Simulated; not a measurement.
C$_{6}$NO$_{5}$SW (charge −1)

Input file:

```
crystal:
  periodic: [false, false, false]
  atoms:
    - {symbol: W, position_ang: [-0.215636, -0.229394, -0.313501]}
    - {symbol: S, position_ang: [-0.205133, -0.182946, 2.342136]}
    - {symbol: C, position_ang: [0.927565, 1.006096, 2.715753]}
    - {symbol: N, position_ang: [1.716058, 1.834817, 3.028432]}
    - {symbol: C, position_ang: [-0.234047, -0.277987, -2.301877]}
    - {symbol: O, position_ang: [-0.238958, -0.300578, -3.479035]}
    - {symbol: C, position_ang: [1.850822, -0.230016, -0.263332]}
    - {symbol: O, position_ang: [3.014026, -0.246092, -0.234478]}
    - {symbol: C, position_ang: [-2.269377, -0.237249, -0.254184]}
    - {symbol: O, position_ang: [-3.436737, -0.244816, -0.224675]}
    - {symbol: C, position_ang: [-0.225329, 1.837977, -0.301195]}
    - {symbol: O, position_ang: [-0.246273, 3.001331, -0.297410]}
    - {symbol: C, position_ang: [-0.216704, -2.282002, -0.228943]}
    - {symbol: O, position_ang: [-0.220269, -3.449130, -0.187680]}
basis:
  gaussian: {orbitals: def2-TZVPD, initial_orbitals: start.molden}
total_charge: -1
hamiltonian: {xc: pbe0, dispersion: d4}
scf: {omitted_lower_state_checks: [starts]}
output: {orbitals: {seedname: orbitals}}
```

Launched as:

```sh
dft run in.yaml --threads 4 --pin off --events-out ev --progress --plain --max-ram 6963MiB
```

Geometry: PBE-D4/def2-SVP; core potentials replace the inner electrons of W.

These are results of RKS PBE0-D4/def2-TZVPD, not measurements.

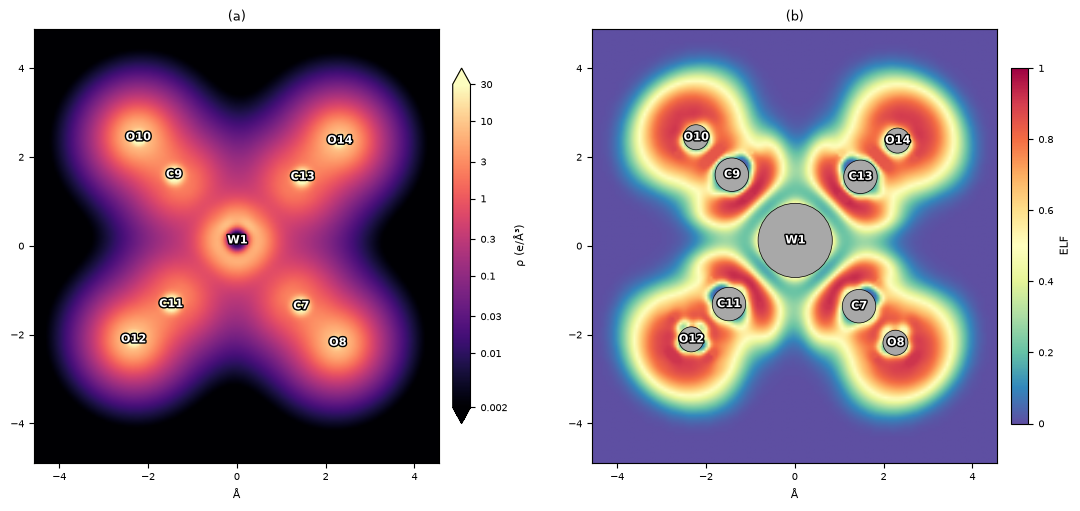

Figure 1. (a) electron density; (b) ELF on the plane of atoms C9, W1 and C11. Grey discs cover the atomic cores in the ELF map.

Q: Read the bonding off the picture.

A: The plane passes through W, C and O nuclei. C–O (1.16 Å): the density is about 3.8 e/Å³ at the midpoint; the ELF peaks at about 0.85 between the atoms; a short, multiple covalent bond. C–W (2.05 Å): ρ at the midpoint is about 0.77 e/Å³; the ELF peaks at about 0.90 in the valence shell of C, 0.5 Å from its nucleus, and is about 0.20 at the midpoint. The ELF also peaks beside O8, O12, O14 and O10, away from the bonds: lone-pair regions.

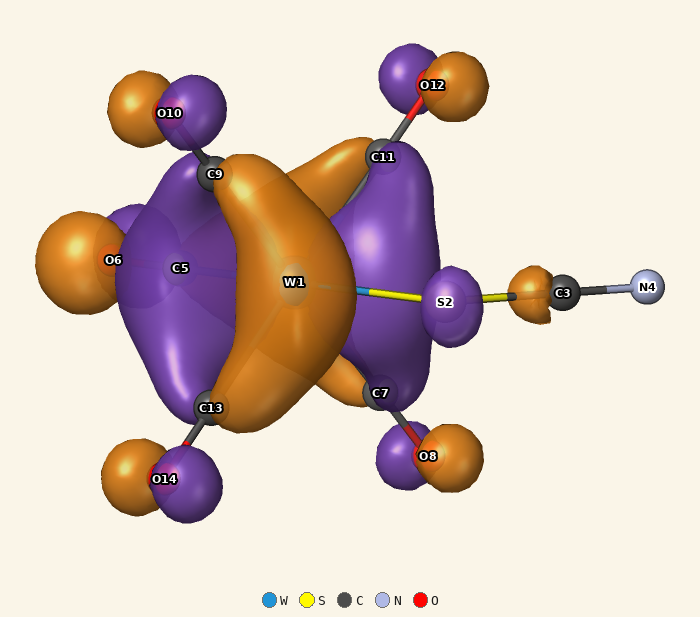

Figure 2. The HOMO−1 at ±0.1 Å⁻³ᐟ² (orange and purple are the two phases), seen across its widest extent.

Q: What is the character of this orbital?

A: Its weight (Hirshfeld) is mainly on W1 (about 45 %), C5 (about 10 %) and O6 (about 10 %). Its energy is −3.16 eV.

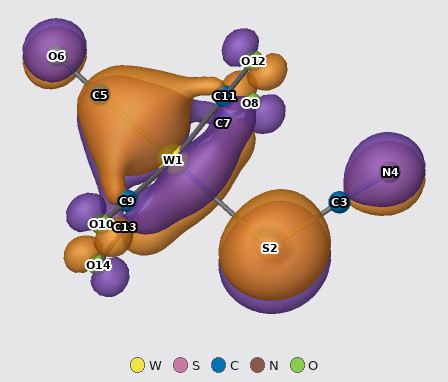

Figure 3. The HOMO at ±0.08 Å⁻³ᐟ² (orange and purple are the two phases), seen from one side.

Q: Describe this orbital and give its energy.

A: It lies mainly on S2 (about 30 %), W1 (about 25 %), C5 (about 10 %), N4 (about 10 %) and O6 (about 5 %). Its energy is −2.62 eV.

Time and hardware: the PBE0-D4/def2-TZVPD single point behind this (14 atoms in its input) took 61 s on 4 threads of Arm Neoverse V1. The host was shared with other jobs. The program was a development build.
